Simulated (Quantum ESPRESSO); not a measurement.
# KMgF3, cubic perovskite type, strained in the (001) plane: a series in biaxial strain in the plane, part 4 of 6

Wanted: a table for KMgF3, cubic perovskite type, strained in the (001) plane against biaxial strain in the plane, and what can be fitted to it.

Quantum ESPRESSO 7.5; plane-wave DFT, PBE, GBRV ultrasoft pseudopotentials.

So far. Step 2 (Relaxing cell and ions of the reference):  The last row is no step: it is a fresh SCF in the final cell with a new plane-wave basis, -0 meV from the row before. Step 3 (Variable-cell relaxation, -4 %):  The last row is no step: it is a fresh SCF in the final cell with a new plane-wave basis, -1 meV from the row before.

### Step 6. Relaxing cell and ions, -3 %

Input file m1.relax.in:

```
&control
  prefix = 'm1.relax'
  outdir = './out'
  pseudo_dir = './pseudo'
  nstep = 40
  forc_conv_thr = 0.001
  calculation = 'vc-relax'
/
&system
  ibrav = 0
  nat = 5
  ntyp = 3
  ecutwfc = 50
  ecutrho = 250
  occupations = 'fixed'
/
&electrons
  conv_thr = 1e-10
  mixing_beta = 0.6
  electron_maxstep = 120
/
&ions
/
&cell
  cell_dofree = 'z'
  press_conv_thr = 0.3
/
ATOMIC_SPECIES
  K   39.0983  k_pbe_v1.4.uspp.F.UPF
  F   18.9984  f_pbe_v1.4.uspp.F.UPF
  Mg  24.3050  mg_pbe_v1.4.uspp.F.UPF
CELL_PARAMETERS angstrom
  3.93188744855000 0.00000000000000 0.00000000000000
  0.00000000000000 3.93188744855000 0.00000000000000
  0.00000000000000 0.00000000000000 4.05349221500000
ATOMIC_POSITIONS crystal
  K   0.000000000000 0.000000000000 0.000000000000
  F   0.500000000000 0.500000000000 0.000000000000
  Mg  0.500000000000 0.500000000000 0.500000000000
  F   0.500000000000 0.000000000000 0.500000000000
  F   0.000000000000 0.500000000000 0.500000000000
K_POINTS automatic
  6 6 6 0 0 0
```

On the command line:

```
$ OMP_NUM_THREADS=1 mpirun -n 4 pw.x -nk 4 -in m1.relax.in > m1.relax.out
```

The program printed:

```text
[banner, memory and clock lines left out]
Program PWSCF v.7.5 starts
[...]
Message from routine setup:
[...]
number of electrons       =        40.00
     number of Kohn-Sham states=           20
     kinetic-energy cutoff     =      50.0000  Ry
     charge density cutoff     =     250.0000  Ry
[...]
number of k points=    40
[...]
Dense  grid:    28211 G-vectors     FFT dimensions: (  40,  40,  40)
[...]
Starting wfcs are   25 randomized atomic wfcs
[...]
estimated scf accuracy    <       0.33830374 Ry
[...]
estimated scf accuracy    <       0.12129104 Ry
[...]
estimated scf accuracy    <       0.00313945 Ry
[...]
estimated scf accuracy    <       0.00076117 Ry
[...]
estimated scf accuracy    <       0.00017952 Ry
[...]
estimated scf accuracy    <       0.00002941 Ry
[...]
estimated scf accuracy    <       0.00000025 Ry
[...]
estimated scf accuracy    <       0.00000019 Ry
[...]
estimated scf accuracy    <          7.4E-09 Ry
[...]
estimated scf accuracy    <          2.1E-09 Ry
[...]
estimated scf accuracy    <          2.7E-10 Ry
[...]
highest occupied level (ev):     2.8949
!    total energy              =    -328.89213167 Ry
     estimated scf accuracy    <          8.6E-12 Ry
[...]
one-electron contribution =    -181.07055577 Ry
     hartree contribution      =     107.42145315 Ry
     xc contribution           =     -54.54898682 Ry
     ewald contribution        =    -200.69404224 Ry
     convergence has been achieved in  12 iterations
[...]
Total force =     0.000000     Total SCF correction =     0.000000
[...]
estimated scf accuracy    <       0.00000366 Ry
[...]
estimated scf accuracy    <       0.00000056 Ry
[...]
estimated scf accuracy    <       0.00000010 Ry
[...]
estimated scf accuracy    <          2.6E-09 Ry
[...]
estimated scf accuracy    <          1.4E-09 Ry
[...]
estimated scf accuracy    <          1.7E-10 Ry
[...]
estimated scf accuracy    <          1.2E-10 Ry
[...]
highest occupied level (ev):     2.8554
!    total energy              =    -328.89242206 Ry
     estimated scf accuracy    <          4.9E-12 Ry
[...]
one-electron contribution =    -181.56010877 Ry
     hartree contribution      =     107.59728669 Ry
     xc contribution           =     -54.54244791 Ry
     ewald contribution        =    -200.38715208 Ry
     convergence has been achieved in   8 iterations
[...]
Total force =     0.000000     Total SCF correction =     0.000000
[...]
estimated scf accuracy    <       0.00000826 Ry
[...]
estimated scf accuracy    <       0.00000129 Ry
[...]
estimated scf accuracy    <       0.00000020 Ry
[...]
estimated scf accuracy    <          6.3E-09 Ry
[...]
estimated scf accuracy    <          4.3E-09 Ry
[...]
estimated scf accuracy    <          2.1E-10 Ry
[...]
estimated scf accuracy    <          2.2E-10 Ry
[...]
estimated scf accuracy    <          3.9E-12 Ry
[...]
highest occupied level (ev):     2.7968
!    total energy              =    -328.89272066 Ry
     estimated scf accuracy    <          1.7E-13 Ry
[...]
one-electron contribution =    -182.29582866 Ry
     hartree contribution      =     107.86288555 Ry
     xc contribution           =     -54.53286471 Ry
     ewald contribution        =    -199.92691283 Ry
     convergence has been achieved in   9 iterations
[...]
Total force =     0.000000     Total SCF correction =     0.000000
[...]
estimated scf accuracy    <       0.00001548 Ry
[...]
estimated scf accuracy    <       0.00000255 Ry
[...]
estimated scf accuracy    <       0.00000040 Ry
[...]
estimated scf accuracy    <       0.00000001 Ry
[...]
estimated scf accuracy    <          8.7E-09 Ry
[...]
estimated scf accuracy    <          6.0E-10 Ry
[...]
estimated scf accuracy    <          1.1E-09 Ry
[...]
estimated scf accuracy    <          3.3E-11 Ry
[...]
estimated scf accuracy    <          1.4E-12 Ry
[...]
estimated scf accuracy    <          1.5E-12 Ry
[...]
highest occupied level (ev):     2.7176
!    total energy              =    -328.89288030 Ry
     estimated scf accuracy    <          3.7E-14 Ry
[...]
one-electron contribution =    -183.30565998 Ry
     hartree contribution      =     108.23008836 Ry
     xc contribution           =     -54.52019824 Ry
     ewald contribution        =    -199.29711045 Ry
     convergence has been achieved in  11 iterations
[...]
Total force =     0.000000     Total SCF correction =     0.000000
[...]
estimated scf accuracy    <       0.00000011 Ry
[...]
estimated scf accuracy    <       0.00000002 Ry
[...]
estimated scf accuracy    <          2.4E-09 Ry
[...]
estimated scf accuracy    <          7.8E-11 Ry
[...]
estimated scf accuracy    <          3.4E-11 Ry
[...]
estimated scf accuracy    <          2.8E-12 Ry
[...]
estimated scf accuracy    <          1.9E-12 Ry
[...]
highest occupied level (ev):     2.7111
!    total energy              =    -328.89288132 Ry
     estimated scf accuracy    <          6.4E-14 Ry
[...]
one-electron contribution =    -183.39021527 Ry
     hartree contribution      =     108.26097305 Ry
     xc contribution           =     -54.51916324 Ry
     ewald contribution        =    -199.24447586 Ry
     convergence has been achieved in   8 iterations
[...]
Total force =     0.000000     Total SCF correction =     0.000000
[...]
number of electrons       =        40.00
     number of Kohn-Sham states=           20
     kinetic-energy cutoff     =      50.0000  Ry
     charge density cutoff     =     250.0000  Ry
[...]
number of k points=    40
[...]
Dense  grid:    28811 G-vectors     FFT dimensions: (  40,  40,  40)
[...]
Starting wfcs are   25 randomized atomic wfcs
[...]
estimated scf accuracy    <       0.30582523 Ry
[...]
estimated scf accuracy    <       0.07925022 Ry
[...]
estimated scf accuracy    <       0.00236010 Ry
[...]
estimated scf accuracy    <       0.00022695 Ry
[...]
estimated scf accuracy    <       0.00000283 Ry
[...]
estimated scf accuracy    <       0.00000016 Ry
[...]
estimated scf accuracy    <       0.00000006 Ry
[...]
estimated scf accuracy    <       0.00000001 Ry
[...]
estimated scf accuracy    <          1.3E-09 Ry
[...]
estimated scf accuracy    <          1.6E-10 Ry
[...]
estimated scf accuracy    <          3.0E-12 Ry
[...]
estimated scf accuracy    <          2.1E-12 Ry
[...]
highest occupied level (ev):     2.7110
!    total energy              =    -328.89291133 Ry
     estimated scf accuracy    <          6.5E-14 Ry
[...]
one-electron contribution =    -183.39017288 Ry
     hartree contribution      =     108.26088933 Ry
     xc contribution           =     -54.51915192 Ry
     ewald contribution        =    -199.24447586 Ry
     convergence has been achieved in  13 iterations
[...]
Total force =     0.000000     Total SCF correction =     0.000000
[...]
```

Elapsed: 71 s, on 4 MPI ranks of Arm Neoverse V1, shared host; peak memory 0.44 GiB; 4.7 min of CPU time.

Relaxation path:

```
step  energy less that of the first step (eV)  largest force (eV/Å)  volume (Å³)
   1                                   0.0000                0.0000        62.67
   2                                  -0.0040                0.0000        62.94
   3                                  -0.0080                0.0000        63.36
   4                                  -0.0102                0.0000        63.92
   5                                  -0.0102                0.0000        63.97
   6                                  -0.0106                0.0000        63.97
```

```
conventional cell, symmetrised  before  after  change
                         a (Å)   3.932  3.932  +0.0 %
                         b (Å)   3.932  3.932  +0.0 %
                         c (Å)   4.053  4.138  +2.1 %
              volume (Å³/atom)   12.53  12.79  +2.1 %
```

 The last row is no step: it is a fresh SCF in the final cell with a new plane-wave basis, -0 meV from the row before.

This step gave:

* free energy: -4474.8160 eV
* valence top, on the run's zero: 2.711 eV

### Step 7. Self-consistent run, -3 %

Input file m1.scf.in:

```
&control
  prefix = 'm1.scf'
  outdir = './out'
  pseudo_dir = './pseudo'
  calculation = 'scf'
  tprnfor = .true.
/
&system
  ibrav = 0
  nat = 5
  ntyp = 3
  ecutwfc = 40
  ecutrho = 200
  occupations = 'fixed'
  nbnd = 24
/
&electrons
  conv_thr = 1e-09
  mixing_beta = 0.6
  electron_maxstep = 120
/
ATOMIC_SPECIES
  K   39.0983  k_pbe_v1.4.uspp.F.UPF
  F   18.9984  f_pbe_v1.4.uspp.F.UPF
  Mg  24.3050  mg_pbe_v1.4.uspp.F.UPF
CELL_PARAMETERS angstrom
  3.93188744900000 0.00000000000000 0.00000000000000
  0.00000000000000 3.93188744900000 0.00000000000000
  0.00000000000000 0.00000000000000 4.13786807600000
ATOMIC_POSITIONS crystal
  K   0.000000000000 0.000000000000 0.000000000000
  F   0.500000000000 0.500000000000 0.000000000000
  Mg  0.500000000000 0.500000000000 0.500000000000
  F   0.500000000000 0.000000000000 0.500000000000
  F   0.000000000000 0.500000000000 0.500000000000
K_POINTS automatic
  6 6 6 0 0 0
```

On the command line:

```
$ OMP_NUM_THREADS=1 mpirun -n 4 pw.x -nk 4 -in m1.scf.in > m1.scf.out
```

The program printed:

```text
[banner, memory and clock lines left out]
Program PWSCF v.7.5 starts
[...]
Message from routine setup:
[...]
number of electrons       =        40.00
     number of Kohn-Sham states=           24
     kinetic-energy cutoff     =      40.0000  Ry
     charge density cutoff     =     200.0000  Ry
[...]
number of k points=    40
[...]
Dense  grid:    20719 G-vectors     FFT dimensions: (  36,  36,  36)
[...]
Starting wfcs are   25 randomized atomic wfcs
[...]
estimated scf accuracy    <       0.31406792 Ry
[...]
estimated scf accuracy    <       0.09964793 Ry
[...]
estimated scf accuracy    <       0.00304036 Ry
[...]
estimated scf accuracy    <       0.00022249 Ry
[...]
estimated scf accuracy    <       0.00003077 Ry
[...]
estimated scf accuracy    <       0.00000233 Ry
[...]
estimated scf accuracy    <       0.00000070 Ry
[...]
estimated scf accuracy    <          9.1E-09 Ry
[...]
highest occupied, lowest unoccupied level (ev):     2.7118    9.9199
!    total energy              =    -328.88989359 Ry
     estimated scf accuracy    <          1.5E-10 Ry
[...]
one-electron contribution =    -183.38620597 Ry
     hartree contribution      =     108.25952208 Ry
     xc contribution           =     -54.51873385 Ry
     ewald contribution        =    -199.24447584 Ry
     convergence has been achieved in   9 iterations
[...]
Total force =     0.000000     Total SCF correction =     0.000000
[...]
```

Elapsed: 8.7 s, on 4 MPI ranks; peak memory 0.36 GiB; 35 s of CPU time.

Read from the output:

```
free energy                          : -4474.7750 eV
valence top, on the run's zero       : 2.712 eV
conduction bottom, on the run's zero : 9.920 eV
gap by band count                    : 7.208 eV
```

### Step 8. Complex bands with pwcond.x, -3 %

Input file m1.cbs.in:

```
&inputcond
  outdir = './out'
  prefixl = 'm1.scf'
  band_file = 'm1.cbs'
  ikind = 0
  ewind = 4.0
  epsproj = 1e-05
  nz1 = 7
  energy0 = 9.45
  denergy = -0.15
/
3
  0.00000000 0.00000000 1.00000000
  0.50000000 0.00000000 1.00000000
  0.50000000 0.50000000 1.00000000
71
```

On the command line:

```
$ OMP_NUM_THREADS=1 mpirun -n 4 pwcond.x -in m1.cbs.in > m1.cbs.out
```

The program printed:

```text
[banner, memory and clock lines left out]
Program PWCOND v.7.5 starts
[citation notice left out]

[...]
./out/m1.scf.save/

     IMPORTANT: XC functional enforced from input :
     Exchange-correlation= PBE
                           (   1   4   3   4   0   0   0)
     Any further DFT definition will be discarded
     Please, verify this is what you really want

     Reading collected, re-writing distributed wavefunctions

===== INPUT FILE containing the left lead =====

     GEOMETRY:

     lattice parameter (alat)  =       7.4302  a.u.
[...]
-0.3987086  -0.0000000   9.3000000
[... further energies and points left out ...]
---  E-Ef =   -0.9000000  k =    0.5000000   0.5000000
---  ie =         70  ik =          3
 Nchannels of the left tip =            0
 Right moving states:
   k1(2pi/a)   k2(2pi/a)   E-Ef (eV)
 Left moving states:
   k1(2pi/a)   k2(2pi/a)   E-Ef (eV)

---  E-Ef =   -1.0500000  k =    0.5000000   0.5000000
---  ie =         71  ik =          3
 Nchannels of the left tip =            1
 Right moving states:
   k1(2pi/a)   k2(2pi/a)   E-Ef (eV)
   0.4749413   0.0000000  -1.0500000
 Left moving states:
   k1(2pi/a)   k2(2pi/a)   E-Ef (eV)
  -0.4749411  -0.0000000  -1.0500000

[...]
```

Elapsed: 2.6 min, on 4 MPI ranks; peak memory 0.31 GiB; 10 min of CPU time.

K across = (0, 0) in the cell's reciprocal vectors; values within 0.0025 1/Å of each other count once, columns are sorted by size at each energy, a dash where no further value was kept. Im kz of the slowest decaying states against energy, zero at the highest filled level of the SCF mesh:

```
energy (eV)  decay 1 (Å⁻¹)  decay 2 (Å⁻¹)  decay 3 (Å⁻¹)
     -1.050          0.399           0.58          0.897
     -0.450          0.461          0.469           0.93
      0.000          0.267          0.521          0.648
      0.450          0.379          0.681          0.733
      1.050          0.462          0.785          0.796
      1.500            0.5          0.824          0.832
      1.950          0.524          0.842          0.864
      2.550           0.54          0.854          0.894
      3.000          0.543          0.856          0.909
      3.450          0.538          0.854          0.919
      4.050          0.522          0.845          0.904
      4.500          0.501          0.834          0.885
      4.950          0.474           0.82          0.863
      5.550          0.423          0.795          0.829
      6.000          0.372          0.772            0.8
      6.450          0.303          0.745          0.768
      7.050          0.143          0.703          0.719
      7.500          0.664          0.677          0.859
      7.950          0.618          0.629          0.838
      8.550           0.54          0.552          0.803
      9.000          0.463          0.481          0.773
```

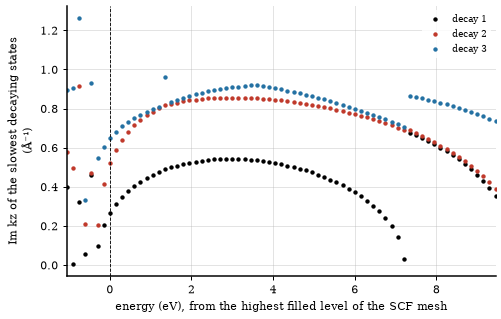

Im kz of the slowest decaying states, plotted against energy.

(Part 4 of 6 ends here.)

[Logs are printed without paths, hosts, clocks, repeated set-up lines and the standing remarks that a program may print on its own settings, such as how far it seeks lower states.]

[Hosts, paths, dates, database ids (printed as entryN), source tags and the programs' standing remarks are cut or masked in the printed files.]

[Maps of the electrostatic potential energy from the unnamed code leave out the sawtooth potential of an applied field or a dipole correction, so their vacuum need not be flat; planar profiles and work functions include it.]
